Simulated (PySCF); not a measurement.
# C3H7N3Si (SMILES Cn1cnnc1[SiH3]): what the fields show

| atom | x (Å) | y (Å) | z (Å) |
| --- | --- | --- | --- |
| C | -0.6823 | -1.4675 | 0.1476 |
| N | -0.7397 | 0.0002 | 0.0626 |
| C | -1.8580 | 0.7338 | -0.1154 |
| N | -1.5300 | 1.9867 | -0.1713 |
| N | -0.2196 | 2.0992 | -0.2133 |
| C | 0.2824 | 0.8958 | 0.0303 |
| Si | 2.1243 | 0.3152 | -0.0616 |
| H | -0.3712 | -1.8964 | 1.1926 |
| H | -1.7386 | -1.8688 | -0.0138 |
| H | 0.0219 | -1.7286 | -0.7049 |
| H | -2.8138 | 0.2738 | -0.1886 |
| H | 2.8297 | 1.5462 | -0.0479 |
| H | 2.3547 | -0.7113 | 1.0327 |
| H | 2.3101 | -0.5953 | -1.2047 |

Geometry: GFN2-xTB, normal-mode sample at 300 K.

Method: PySCF 2.14.0, PBE0/pcSseg-1, SCF density, gas phase, non-relativistic.

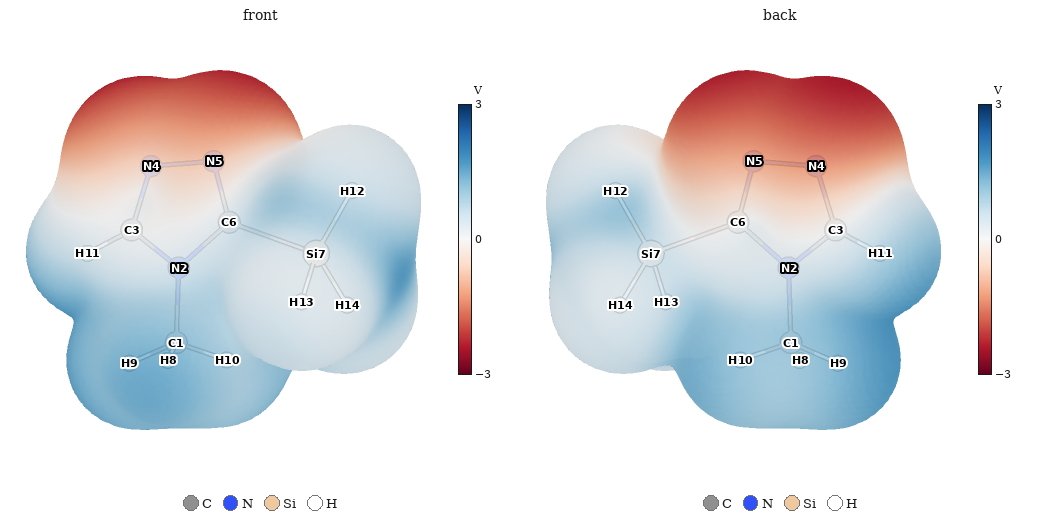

Figure 1. The molecular electrostatic potential painted on the density surface at 0.002 e/bohr³, seen from the front and from behind; red is negative and blue positive.

Describe the electrostatic potential map.

The most negative region (about −2.4 V) lies over N4 and N5, the most positive (about +1.7 V) over Si7, H9 and H11.

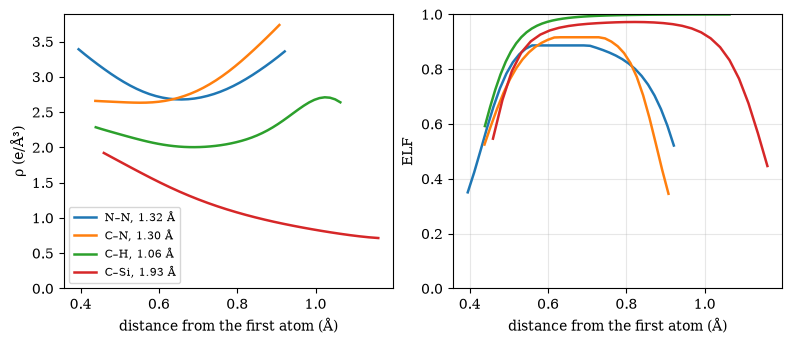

Figure 2. Electron density and ELF along straight lines between neighbouring atoms. The curves leave out the atomic cores.

What kind of bonding do the profiles show?

N–N (1.32 Å): ρ at the midpoint is about 2.7 e/Å³; the ELF peaks at about 0.90 between the atoms (localised, covalent bonding).
C–N (1.30 Å): the density is about 2.7 e/Å³ at the midpoint; the ELF peaks at about 0.90 between the atoms (localised, covalent bonding).
C–H (1.06 Å): ρ is about 2.1 e/Å³ halfway; the ELF climbs to about 1 towards the hydrogen, as it does in any bond to H; a covalent bond by its length.
C–Si (1.93 Å): ρ is about 0.86 e/Å³ halfway; the ELF peaks at about 1 between the atoms; a shared electron pair.

Timing: the PBE0/pcSseg-1 NMR shielding run behind this (14 atoms in its input) needed 19 s of wall time on one thread of Arm Neoverse V2, with a peak memory of 0.73 GiB. The host was shared with other jobs, which can slow a run.
